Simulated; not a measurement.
**CH5AlO: density, localisation and related maps**

```xyz
8

Al   -1.2254   -0.2782    0.4823
O     0.3409   -0.3441   -0.7723
C     1.3667    0.2742   -0.5922
H    -0.5265    0.7401    1.5150
H    -2.3291    0.3153   -0.5032
H    -1.2965   -1.8154    0.8984
H     1.4854    0.9169    0.2921
H     2.1844    0.1911   -1.3199
```

The product side of a reaction path; geometry: PBE0-D4/def2-TZVP.

Computed with RKS PBE0-D4/def2-TZVPP.

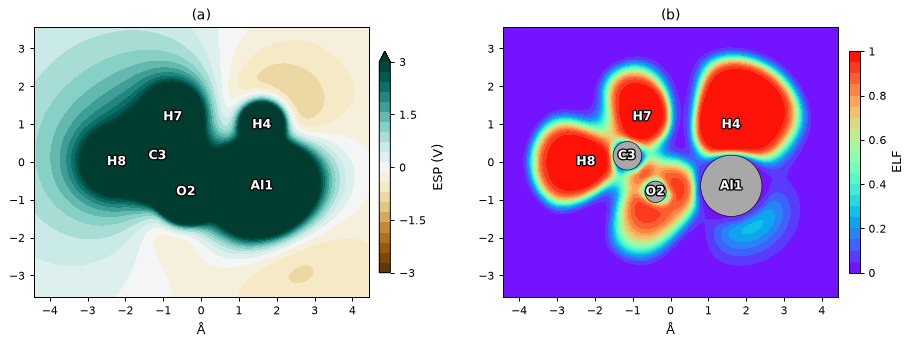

Figure 1. (a) electrostatic potential; (b) ELF on the plane of atoms H7, C3 and H8. Grey discs cover the atomic cores in the ELF map.

Question: What do the fields say about this system?

Answer:
- The plane passes through Al, O, C and H nuclei.
- C–O (1.21 Å): the ELF peaks at about 0.85 between the atoms (a multiple bond).
- Al–O (2.01 Å): the ELF peaks at about 0.90 in the valence shell of O, 0.6 Å from its nucleus, and is about 0.55 at the midpoint.
- C–H (1.10 Å): the ELF climbs to about 1 towards the hydrogen, as it does in any bond to H; a covalent bond by its length.
- Al–H (1.61 Å): the ELF climbs to about 1 towards the hydrogen.
- The ELF also peaks beside O2, away from the bonds: lone-pair regions.
- In this plane, outside the dense part of the molecule, the potential is most negative (−1.0 V) near H4.

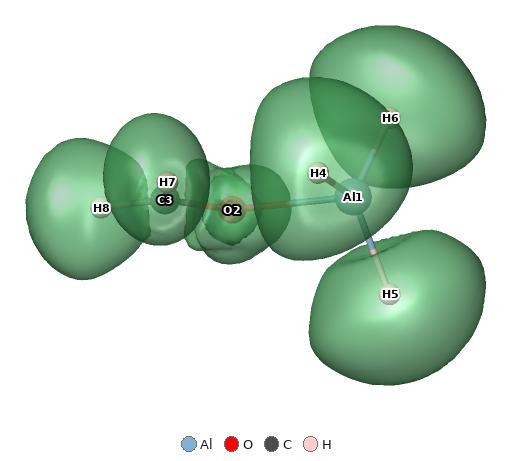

Figure 2. Isosurface of the electron localisation function at 0.75 (green), seen from one side. Core shells and regions of very low density are left out.

Question: Where are the electrons localised?

Answer: At this value the surface marks out five regions around hydrogen nuclei and one region on O in which the atom's valence shell and bonds are merged.

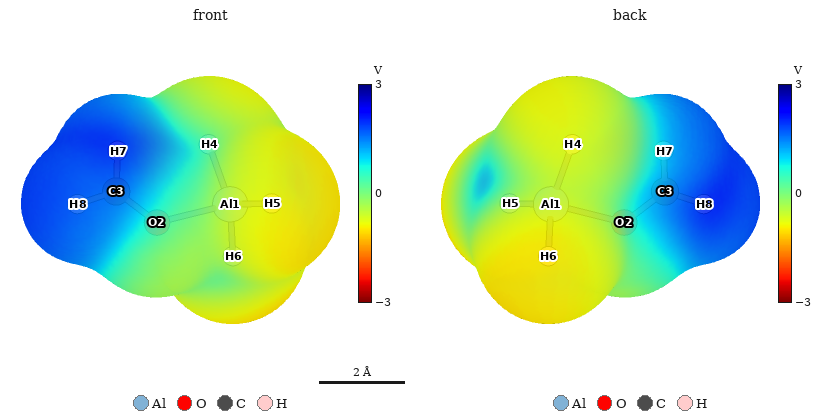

Figure 3. The molecular electrostatic potential painted on the density surface at 0.001 e/bohr³, seen from the front and from behind; the colour scale runs from red (negative) to blue (positive).

Question: Describe the electrostatic potential map.

Answer: The most negative region (about −1.0 V, or −23 kcal/mol for a unit charge) lies over H5 and H6, the most positive (about +2.0 V, or +46 kcal/mol for a unit charge) over the π face of C3.

Cost: the PBE0-D4/def2-TZVPP run behind this (8 atoms in its input) took 2.2 s of wall time on 2 threads of Intel Xeon Platinum 8259CL. Launch command: `dft run in.yaml --threads 2 --pin off --events-out ev --progress --plain --max-ram 4352MiB`. The host was shared, so the time is rough. The program was a development build.
